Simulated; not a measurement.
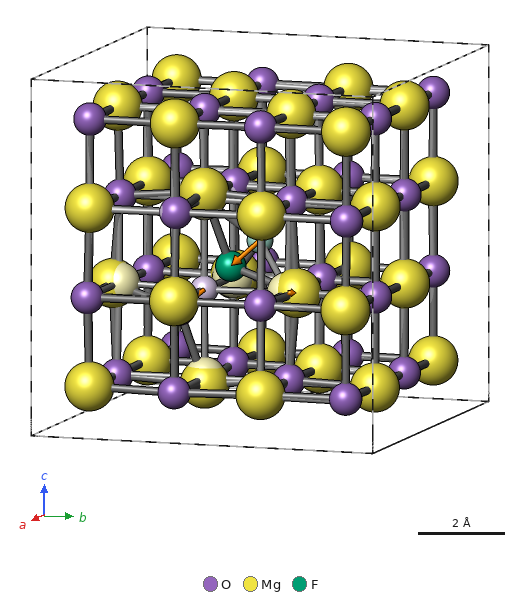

This is a relaxation of a defect cell of composition O$_{32}$Mg$_{32}$F (cell charge +1). The starting structure is drawn faded, the final one solid; orange arrows show the displacements, at their true length.

Style: ball-and-stick. Shown: the cell of the calculation (origin shifted), slightly off an axis.

Computed with DFT, PBEsol, PAW, plane waves. Set-up: plane-wave cutoff 420 eV; k-point mesh 1 × 1 × 1; mesh shifted by (0.25, 0.25, 0.25); no spin polarisation; atoms relaxed in a fixed cell; force threshold 0.03 eV/Å; at most 80 steps.

### What happened in the run?

Over 11 geometry steps the energy falls by 5.205 eV per cell of the calculation. Largest force component: 3.6 eV/Å at the start, 0.014 eV/Å at the end. The atom that moves furthest is the F atom (0.94 Å along [1 −1 −1]). Largest moves by element: F 0.94 Å, O 0.79 Å, Mg 0.22 Å. The cell doesn't change. Near-neighbour distances that change, for instance: F–Mg 1.872 → 2.831 Å, Mg–O 2.088 → 2.858 Å, Mg–O 2.067 → 2.816 Å, Mg–O 2.142 → 2.807 Å. Bonds break: F–Mg (1.87 → 2.83 Å), Mg–O (2.07 → 2.82 Å), Mg–O (2.09 → 2.86 Å), Mg–O (2.14 → 2.81 Å). Bond angles that change, for instance: O–Mg–F 125.3° → 158.2°, O–Mg–F 125.6° → 158.3°, O–Mg–F 128.0° → 158.3°. The run took 38 s on 1 × NVIDIA H100 80GB HBM3 with 2 threads of AMD EPYC 7R13 Processor, peak memory 1.1 GiB.

Limits of the set-up: the periodic images lie only 8.4 Å apart, so the values are limited by the cell's size; the cell is charged, on a uniform background, and energies carry no finite-size correction.
